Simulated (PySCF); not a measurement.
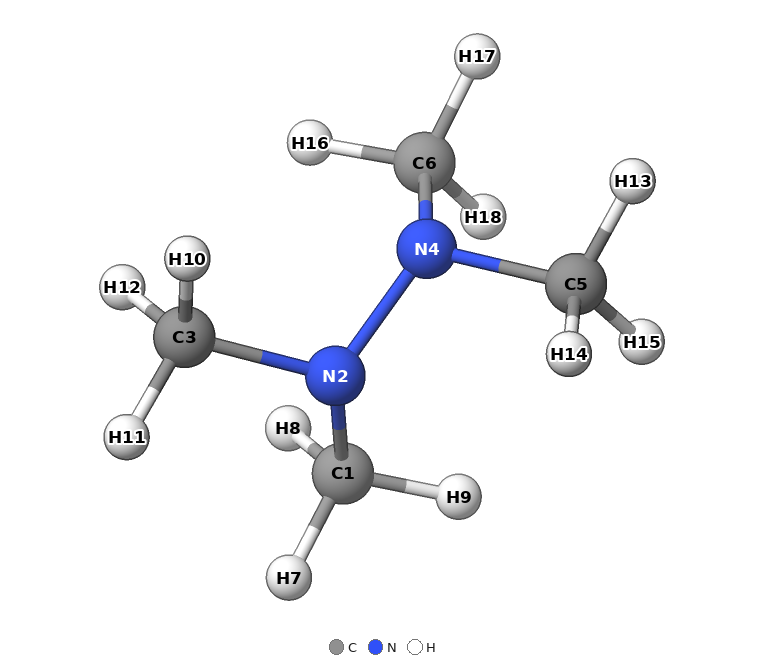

Computed geometry: GFN2-xTB optimisation. No frequency run is at hand to confirm it as a minimum. Properties computed with B3LYP/pcJ-1 indirect spin-spin coupling, non-relativistic, gas phase (PySCF 2.14.0). Isotopes: 13C, 1H, 15N.

Give the spin–spin coupling constants of these pairs, with the number of bonds between them: N4/C6, C1/N4, N4/H13, N4/H17, N4/H10, N4/H11.

| pair | bonds apart | J (Hz) |
| --- | --- | --- |
| N4, C6 | 1 | −1.9 |
| C1, N4 | 2 | 2.3 |
| N4, H13 | 2 | −5.5 |
| N4, H17 | 2 | −4.7 |
| N4, H10 | 3 | −2.1 |
| N4, H11 | 3 | −9.5 |

The B3LYP/pcJ-1 indirect spin-spin coupling run behind this (18 atoms in its input) needed 3 min (wall time) on one thread (processor not recorded).
